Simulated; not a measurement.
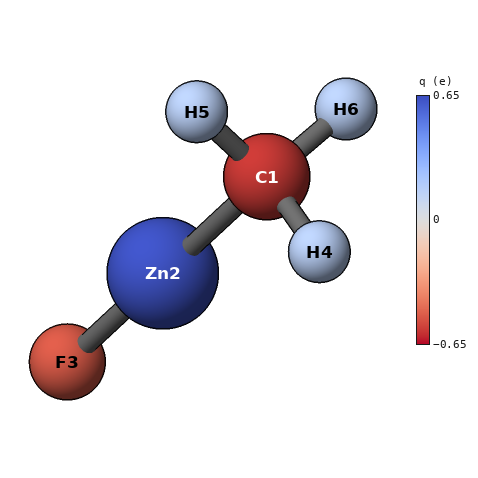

Atoms are coloured by their Mulliken charges. The geometry was computed by an optimisation with PBE0-D4/def2-TZVP. Level of theory: RKS PBE0-D4/def2-TZVP.

Which atom carries the highest charge (most positive or least negative)?

Answer. Zn2 (0.62 e).

And the lowest?

Answer. C1 (−0.57 e).

Give the Mulliken charges atom by atom.

| atom | value (e) |
| --- | --- |
| C1 | −0.57 |
| Zn2 | 0.62 |
| F3 | −0.50 |
| H4 | 0.15 |
| H5 | 0.15 |
| H6 | 0.15 |

Mulliken values depend strongly on the basis set and can even reverse the polarity of a bond.

The PBE0-D4/def2-TZVP vibrational analysis behind this (6 atoms in its input) took 17 s of wall time on 4 threads of AMD EPYC 7R13. The host was shared, and the program was a development build.
